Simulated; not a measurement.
Run report: CH$_{6}$Sn, molecular dynamics (part 1 of 3)

The run: molecular dynamics of CH$_{6}$Sn. Method and program: RKS B3LYP/def2-SVP.

It belongs to a series of runs on one base structure; here: dynamics from the start. Figures and captions count atoms from 1; the log counts them from 0 in places.

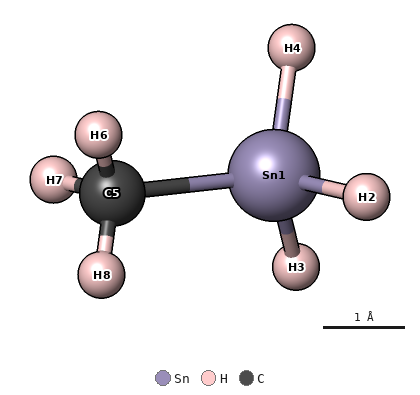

*The starting structure (ball-and-stick view, seen at a tilt; atoms are numbered from 1 in the order of the input). Sticks mark near contacts.*

**The input**
```yaml
crystal:
  periodic: [false, false, false]
  atoms:
    - { symbol: Sn, position_ang: [0.003872, 0.006386, 0.002304] }
    - { symbol: H, position_ang: [0.375353, -0.166078, 1.675515] }
    - { symbol: H, position_ang: [1.470098, 0.242674, -0.870474] }
    - { symbol: H, position_ang: [-0.995524, 1.39415, -0.204302] }
    - { symbol: C, position_ang: [-1.019337, -1.766431, -0.720214] }
    - { symbol: H, position_ang: [-1.955054, -1.913674, -0.161694] }
    - { symbol: H, position_ang: [-1.253475, -1.652257, -1.788373] }
    - { symbol: H, position_ang: [-0.379033, -2.65027, -0.585863] }
basis:
  gaussian: { orbitals: def2-SVP }
hamiltonian:
  xc: b3lyp
md:
  timestep: 0.25
  n_steps: 166
  ensemble: nvt_langevin
  temperature: 300.0
  initial_velocities: maxwell_boltzmann
  seed: 19921
  friction: 0.05
  masses: [{ species: H, mass: 2.014 }]
```

Run on 1 thread of AMD EPYC (Zen 4), 64 GiB of memory available, shared host.

Launched with:
```bash
dft run input.yaml --threads 1 --pin off --max-ram 2048MiB --backend cpu --events-out ev --progress --plain --runs-dir out
```

**What the program printed**
```
Engine: dft, x86_64-unknown-linux-gnu
Functional definition: B3LYP
  parameter a0 = 0.2
  parameter ax = 0.72
  parameter ac = 0.81
  exchange = (1 - a0 - ax)*slater_x + ax*b88_x + a0*exact_x
  correlation = (1 - ac)*vwn_rpa_c + ac*lyp_c
858 factors; integrals over basis functions are off by at most 3.6e-4 eV
mean field evaluation 1: about -6961.4894 eV, gradient 4.6e1 eV
mean field evaluation 2: about -6956.5934 eV, gradient 5.8e1 eV
mean field evaluation 4: about -6966.7747 eV, gradient 9.5e-1 eV
mean field evaluation 8: about -6966.7834 eV, gradient 5.1e-3 eV
mean field -6966.78342490 eV, -256.0245686097 hartree, gradient 9.7e-6 eV, S^2 0.000000; 0 other end points of the search recorded, 0 dependent functions left out
the calculation of the forces begins
reference -6966.78367470 eV, -256.0245777895 hartree; 17, 17 occupied and 53, 53 virtual orbitals, 858 factors
md step     0: t =     0.00 fs  T =   262.5 K  F+E_penalty+E_count = -6966.78342490 eV  E_kin = 0.271446 eV  (22 SCF iters)
these checks for a lower state are left out or cut short: starts, cluster_reference, orbital_swaps, neighbouring_geometries, increment
858 factors; integrals over basis functions are off by at most 3.6e-4 eV
mean field evaluation 16: about -6966.7829 eV, gradient 3.7e-4 eV
mean field -6966.78291606 eV, -256.0245499101 hartree, gradient 1.7e-5 eV, S^2 0.000000; 0 other end points of the search recorded, 0 dependent functions left out
the calculation of the forces begins
reference -6966.78316585 eV, -256.0245590899 hartree; 17, 17 occupied and 53, 53 virtual orbitals, 858 factors
md step     1: t =     0.25 fs  T =   273.0 K  F+E_penalty+E_count = -6966.78291606 eV  E_kin = 0.282275 eV  (20 SCF iters)
[... from here on the SCF iterations and repeated set-up lines of each step are left out, up to the last step ...]
md step     2: t =     0.50 fs  T =   283.5 K  F+E_penalty+E_count = -6966.78135498 eV  E_kin = 0.293205 eV  (20 SCF iters)
md step     3: t =     0.75 fs  T =   298.6 K  F+E_penalty+E_count = -6966.77857408 eV  E_kin = 0.308776 eV  (24 SCF iters)
md step     4: t =     1.00 fs  T =   289.2 K  F+E_penalty+E_count = -6966.77454575 eV  E_kin = 0.299067 eV  (24 SCF iters)
md step     5: t =     1.25 fs  T =   272.8 K  F+E_penalty+E_count = -6966.76951468 eV  E_kin = 0.282046 eV  (21 SCF iters)
md step     6: t =     1.50 fs  T =   257.7 K  F+E_penalty+E_count = -6966.76384421 eV  E_kin = 0.266516 eV  (20 SCF iters)
md step     7: t =     1.75 fs  T =   250.5 K  F+E_penalty+E_count = -6966.75762688 eV  E_kin = 0.259004 eV  (20 SCF iters)
md step     8: t =     2.00 fs  T =   231.7 K  F+E_penalty+E_count = -6966.75086124 eV  E_kin = 0.239630 eV  (20 SCF iters)
md step     9: t =     2.25 fs  T =   182.8 K  F+E_penalty+E_count = -6966.74408044 eV  E_kin = 0.189029 eV  (20 SCF iters)
md step    10: t =     2.50 fs  T =   171.4 K  F+E_penalty+E_count = -6966.73751714 eV  E_kin = 0.177199 eV  (20 SCF iters)
md step    11: t =     2.75 fs  T =   182.2 K  F+E_penalty+E_count = -6966.73087111 eV  E_kin = 0.188361 eV  (20 SCF iters)
md step    12: t =     3.00 fs  T =   170.6 K  F+E_penalty+E_count = -6966.72401755 eV  E_kin = 0.176373 eV  (20 SCF iters)
md step    13: t =     3.25 fs  T =   147.9 K  F+E_penalty+E_count = -6966.71765956 eV  E_kin = 0.152952 eV  (20 SCF iters)
md step    14: t =     3.50 fs  T =   149.3 K  F+E_penalty+E_count = -6966.71269532 eV  E_kin = 0.154363 eV  (19 SCF iters)
md step    15: t =     3.75 fs  T =   170.3 K  F+E_penalty+E_count = -6966.70920567 eV  E_kin = 0.176110 eV  (20 SCF iters)
md step    16: t =     4.00 fs  T =   169.6 K  F+E_penalty+E_count = -6966.70678764 eV  E_kin = 0.175424 eV  (20 SCF iters)
md step    17: t =     4.25 fs  T =   184.7 K  F+E_penalty+E_count = -6966.70434627 eV  E_kin = 0.191044 eV  (20 SCF iters)
md step    18: t =     4.50 fs  T =   184.0 K  F+E_penalty+E_count = -6966.70136826 eV  E_kin = 0.190224 eV  (20 SCF iters)
md step    19: t =     4.75 fs  T =   201.6 K  F+E_penalty+E_count = -6966.69832966 eV  E_kin = 0.208455 eV  (20 SCF iters)
md step    20: t =     5.00 fs  T =   193.3 K  F+E_penalty+E_count = -6966.69488146 eV  E_kin = 0.199866 eV  (21 SCF iters)
md step    21: t =     5.25 fs  T =   176.4 K  F+E_penalty+E_count = -6966.69160878 eV  E_kin = 0.182368 eV  (23 SCF iters)
md step    22: t =     5.50 fs  T =   174.1 K  F+E_penalty+E_count = -6966.68924743 eV  E_kin = 0.180075 eV  (21 SCF iters)
md step    23: t =     5.75 fs  T =   158.4 K  F+E_penalty+E_count = -6966.68723290 eV  E_kin = 0.163792 eV  (21 SCF iters)
md step    24: t =     6.00 fs  T =   136.0 K  F+E_penalty+E_count = -6966.68520109 eV  E_kin = 0.140584 eV  (21 SCF iters)
md step    25: t =     6.25 fs  T =   134.3 K  F+E_penalty+E_count = -6966.68360438 eV  E_kin = 0.138915 eV  (20 SCF iters)
md step    26: t =     6.50 fs  T =   112.7 K  F+E_penalty+E_count = -6966.68216955 eV  E_kin = 0.116567 eV  (20 SCF iters)
md step    27: t =     6.75 fs  T =   126.7 K  F+E_penalty+E_count = -6966.68042166 eV  E_kin = 0.131062 eV  (20 SCF iters)
md step    28: t =     7.00 fs  T =   136.6 K  F+E_penalty+E_count = -6966.67890250 eV  E_kin = 0.141231 eV  (20 SCF iters)
md step    29: t =     7.25 fs  T =   131.0 K  F+E_penalty+E_count = -6966.67758309 eV  E_kin = 0.135435 eV  (20 SCF iters)
md step    30: t =     7.50 fs  T =   139.5 K  F+E_penalty+E_count = -6966.67631103 eV  E_kin = 0.144246 eV  (20 SCF iters)
md step    31: t =     7.75 fs  T =   151.2 K  F+E_penalty+E_count = -6966.67544986 eV  E_kin = 0.156348 eV  (20 SCF iters)
md step    32: t =     8.00 fs  T =   159.5 K  F+E_penalty+E_count = -6966.67476844 eV  E_kin = 0.164937 eV  (20 SCF iters)
md step    33: t =     8.25 fs  T =   176.6 K  F+E_penalty+E_count = -6966.67364613 eV  E_kin = 0.182602 eV  (21 SCF iters)
md step    34: t =     8.50 fs  T =   183.7 K  F+E_penalty+E_count = -6966.67168276 eV  E_kin = 0.189943 eV  (21 SCF iters)
md step    35: t =     8.75 fs  T =   173.2 K  F+E_penalty+E_count = -6966.66883084 eV  E_kin = 0.179073 eV  (21 SCF iters)
md step    36: t =     9.00 fs  T =   209.4 K  F+E_penalty+E_count = -6966.66534187 eV  E_kin = 0.216497 eV  (21 SCF iters)
md step    37: t =     9.25 fs  T =   215.0 K  F+E_penalty+E_count = -6966.66147810 eV  E_kin = 0.222363 eV  (21 SCF iters)
md step    38: t =     9.50 fs  T =   219.8 K  F+E_penalty+E_count = -6966.65808625 eV  E_kin = 0.227273 eV  (22 SCF iters)
md step    39: t =     9.75 fs  T =   225.1 K  F+E_penalty+E_count = -6966.65524590 eV  E_kin = 0.232727 eV  (21 SCF iters)
md step    40: t =    10.00 fs  T =   207.6 K  F+E_penalty+E_count = -6966.65238823 eV  E_kin = 0.214673 eV  (21 SCF iters)
md step    41: t =    10.25 fs  T =   185.3 K  F+E_penalty+E_count = -6966.64929696 eV  E_kin = 0.191578 eV  (21 SCF iters)
md step    42: t =    10.50 fs  T =   206.1 K  F+E_penalty+E_count = -6966.64582110 eV  E_kin = 0.213087 eV  (21 SCF iters)
md step    43: t =    10.75 fs  T =   242.8 K  F+E_penalty+E_count = -6966.64239489 eV  E_kin = 0.251030 eV  (21 SCF iters)
md step    44: t =    11.00 fs  T =   228.4 K  F+E_penalty+E_count = -6966.63924495 eV  E_kin = 0.236194 eV  (24 SCF iters)
md step    45: t =    11.25 fs  T =   220.5 K  F+E_penalty+E_count = -6966.63628260 eV  E_kin = 0.227980 eV  (21 SCF iters)
md step    46: t =    11.50 fs  T =   230.0 K  F+E_penalty+E_count = -6966.63365565 eV  E_kin = 0.237872 eV  (21 SCF iters)
md step    47: t =    11.75 fs  T =   233.5 K  F+E_penalty+E_count = -6966.63116672 eV  E_kin = 0.241423 eV  (21 SCF iters)
md step    48: t =    12.00 fs  T =   239.2 K  F+E_penalty+E_count = -6966.62850301 eV  E_kin = 0.247400 eV  (21 SCF iters)
md step    49: t =    12.25 fs  T =   239.4 K  F+E_penalty+E_count = -6966.62575527 eV  E_kin = 0.247570 eV  (21 SCF iters)
md step    50: t =    12.50 fs  T =   265.4 K  F+E_penalty+E_count = -6966.62327705 eV  E_kin = 0.274435 eV  (21 SCF iters)
md step    51: t =    12.75 fs  T =   288.9 K  F+E_penalty+E_count = -6966.62130749 eV  E_kin = 0.298755 eV  (21 SCF iters)
md step    52: t =    13.00 fs  T =   278.3 K  F+E_penalty+E_count = -6966.61995514 eV  E_kin = 0.287822 eV  (21 SCF iters)
md step    53: t =    13.25 fs  T =   286.9 K  F+E_penalty+E_count = -6966.61929749 eV  E_kin = 0.296662 eV  (21 SCF iters)
md step    54: t =    13.50 fs  T =   327.9 K  F+E_penalty+E_count = -6966.61891086 eV  E_kin = 0.339036 eV  (21 SCF iters)
md step    55: t =    13.75 fs  T =   328.1 K  F+E_penalty+E_count = -6966.61934214 eV  E_kin = 0.339277 eV  (21 SCF iters)
md step    56: t =    14.00 fs  T =   315.7 K  F+E_penalty+E_count = -6966.61999103 eV  E_kin = 0.326474 eV  (21 SCF iters)
md step    57: t =    14.25 fs  T =   323.4 K  F+E_penalty+E_count = -6966.61991092 eV  E_kin = 0.334453 eV  (21 SCF iters)
md step    58: t =    14.50 fs  T =   316.1 K  F+E_penalty+E_count = -6966.61988950 eV  E_kin = 0.326848 eV  (21 SCF iters)
md step    59: t =    14.75 fs  T =   330.0 K  F+E_penalty+E_count = -6966.61998458 eV  E_kin = 0.341223 eV  (21 SCF iters)
md step    60: t =    15.00 fs  T =   323.2 K  F+E_penalty+E_count = -6966.61941243 eV  E_kin = 0.334184 eV  (21 SCF iters)
md step    61: t =    15.25 fs  T =   280.2 K  F+E_penalty+E_count = -6966.61828973 eV  E_kin = 0.289750 eV  (21 SCF iters)
md step    62: t =    15.50 fs  T =   292.0 K  F+E_penalty+E_count = -6966.61700557 eV  E_kin = 0.301952 eV  (21 SCF iters)
md step    63: t =    15.75 fs  T =   272.0 K  F+E_penalty+E_count = -6966.61481237 eV  E_kin = 0.281278 eV  (21 SCF iters)
md step    64: t =    16.00 fs  T =   258.8 K  F+E_penalty+E_count = -6966.61151560 eV  E_kin = 0.267574 eV  (21 SCF iters)
md step    65: t =    16.25 fs  T =   249.5 K  F+E_penalty+E_count = -6966.60777673 eV  E_kin = 0.258035 eV  (21 SCF iters)
md step    66: t =    16.50 fs  T =   273.4 K  F+E_penalty+E_count = -6966.60378079 eV  E_kin = 0.282703 eV  (21 SCF iters)
md step    67: t =    16.75 fs  T =   284.3 K  F+E_penalty+E_count = -6966.59977646 eV  E_kin = 0.294028 eV  (24 SCF iters)
md step    68: t =    17.00 fs  T =   309.3 K  F+E_penalty+E_count = -6966.59551872 eV  E_kin = 0.319880 eV  (22 SCF iters)
md step    69: t =    17.25 fs  T =   303.1 K  F+E_penalty+E_count = -6966.59089814 eV  E_kin = 0.313386 eV  (21 SCF iters)
md step    70: t =    17.50 fs  T =   293.1 K  F+E_penalty+E_count = -6966.58653442 eV  E_kin = 0.303068 eV  (21 SCF iters)
md step    71: t =    17.75 fs  T =   298.6 K  F+E_penalty+E_count = -6966.58282075 eV  E_kin = 0.308749 eV  (21 SCF iters)
md step    72: t =    18.00 fs  T =   265.8 K  F+E_penalty+E_count = -6966.57986813 eV  E_kin = 0.274832 eV  (21 SCF iters)
md step    73: t =    18.25 fs  T =   286.6 K  F+E_penalty+E_count = -6966.57715851 eV  E_kin = 0.296341 eV  (21 SCF iters)
md step    74: t =    18.50 fs  T =   315.2 K  F+E_penalty+E_count = -6966.57461954 eV  E_kin = 0.325974 eV  (21 SCF iters)
md step    75: t =    18.75 fs  T =   288.9 K  F+E_penalty+E_count = -6966.57267195 eV  E_kin = 0.298698 eV  (21 SCF iters)
md step    76: t =    19.00 fs  T =   283.3 K  F+E_penalty+E_count = -6966.57068223 eV  E_kin = 0.292972 eV  (21 SCF iters)
md step    77: t =    19.25 fs  T =   275.1 K  F+E_penalty+E_count = -6966.56839132 eV  E_kin = 0.284526 eV  (21 SCF iters)
md step    78: t =    19.50 fs  T =   272.0 K  F+E_penalty+E_count = -6966.56666963 eV  E_kin = 0.281239 eV  (21 SCF iters)
md step    79: t =    19.75 fs  T =   243.6 K  F+E_penalty+E_count = -6966.56568386 eV  E_kin = 0.251898 eV  (21 SCF iters)
md step    80: t =    20.00 fs  T =   277.4 K  F+E_penalty+E_count = -6966.56512163 eV  E_kin = 0.286847 eV  (21 SCF iters)
md step    81: t =    20.25 fs  T =   285.3 K  F+E_penalty+E_count = -6966.56518838 eV  E_kin = 0.294977 eV  (21 SCF iters)
md step    82: t =    20.50 fs  T =   296.1 K  F+E_penalty+E_count = -6966.56583505 eV  E_kin = 0.306200 eV  (21 SCF iters)
md step    83: t =    20.75 fs  T =   302.5 K  F+E_penalty+E_count = -6966.56697615 eV  E_kin = 0.312803 eV  (21 SCF iters)
md step    84: t =    21.00 fs  T =   309.1 K  F+E_penalty+E_count = -6966.56903193 eV  E_kin = 0.319624 eV  (21 SCF iters)
md step    85: t =    21.25 fs  T =   295.5 K  F+E_penalty+E_count = -6966.57159961 eV  E_kin = 0.305533 eV  (21 SCF iters)
md step    86: t =    21.50 fs  T =   291.6 K  F+E_penalty+E_count = -6966.57471513 eV  E_kin = 0.301486 eV  (21 SCF iters)
md step    87: t =    21.75 fs  T =   289.9 K  F+E_penalty+E_count = -6966.57861600 eV  E_kin = 0.299766 eV  (21 SCF iters)
md step    88: t =    22.00 fs  T =   262.4 K  F+E_penalty+E_count = -6966.58282777 eV  E_kin = 0.271311 eV  (21 SCF iters)
md step    89: t =    22.25 fs  T =   275.9 K  F+E_penalty+E_count = -6966.58775948 eV  E_kin = 0.285347 eV  (21 SCF iters)
md step    90: t =    22.50 fs  T =   278.0 K  F+E_penalty+E_count = -6966.59323529 eV  E_kin = 0.287448 eV  (23 SCF iters)
md step    91: t =    22.75 fs  T =   262.4 K  F+E_penalty+E_count = -6966.59830053 eV  E_kin = 0.271320 eV  (21 SCF iters)
md step    92: t =    23.00 fs  T =   260.0 K  F+E_penalty+E_count = -6966.60321272 eV  E_kin = 0.268818 eV  (21 SCF iters)
md step    93: t =    23.25 fs  T =   245.4 K  F+E_penalty+E_count = -6966.60857499 eV  E_kin = 0.253719 eV  (21 SCF iters)
md step    94: t =    23.50 fs  T =   279.5 K  F+E_penalty+E_count = -6966.61447667 eV  E_kin = 0.289039 eV  (21 SCF iters)
md step    95: t =    23.75 fs  T =   272.8 K  F+E_penalty+E_count = -6966.62105850 eV  E_kin = 0.282122 eV  (24 SCF iters)
md step    96: t =    24.00 fs  T =   265.6 K  F+E_penalty+E_count = -6966.62793075 eV  E_kin = 0.274628 eV  (25 SCF iters)
md step    97: t =    24.25 fs  T =   266.3 K  F+E_penalty+E_count = -6966.63403243 eV  E_kin = 0.275409 eV  (25 SCF iters)
md step    98: t =    24.50 fs  T =   259.7 K  F+E_penalty+E_count = -6966.63916249 eV  E_kin = 0.268563 eV  (25 SCF iters)
md step    99: t =    24.75 fs  T =   251.3 K  F+E_penalty+E_count = -6966.64324503 eV  E_kin = 0.259908 eV  (21 SCF iters)
md step   100: t =    25.00 fs  T =   255.1 K  F+E_penalty+E_count = -6966.64657559 eV  E_kin = 0.263750 eV  (21 SCF iters)
md step   101: t =    25.25 fs  T =   249.9 K  F+E_penalty+E_count = -6966.64893710 eV  E_kin = 0.258422 eV  (22 SCF iters)
md step   102: t =    25.50 fs  T =   265.9 K  F+E_penalty+E_count = -6966.65012047 eV  E_kin = 0.274995 eV  (22 SCF iters)
md step   103: t =    25.75 fs  T =   259.6 K  F+E_penalty+E_count = -6966.65024513 eV  E_kin = 0.268399 eV  (22 SCF iters)
md step   104: t =    26.00 fs  T =   267.4 K  F+E_penalty+E_count = -6966.64927442 eV  E_kin = 0.276539 eV  (22 SCF iters)
md step   105: t =    26.25 fs  T =   258.4 K  F+E_penalty+E_count = -6966.64732227 eV  E_kin = 0.267249 eV  (22 SCF iters)
```

Timing: the B3LYP/def2-SVP dynamics run behind this (8 atoms in its input) took 4.5 min on one thread of AMD EPYC 9R14 (Zen 4). The machine was shared with other jobs. The program was a development build.
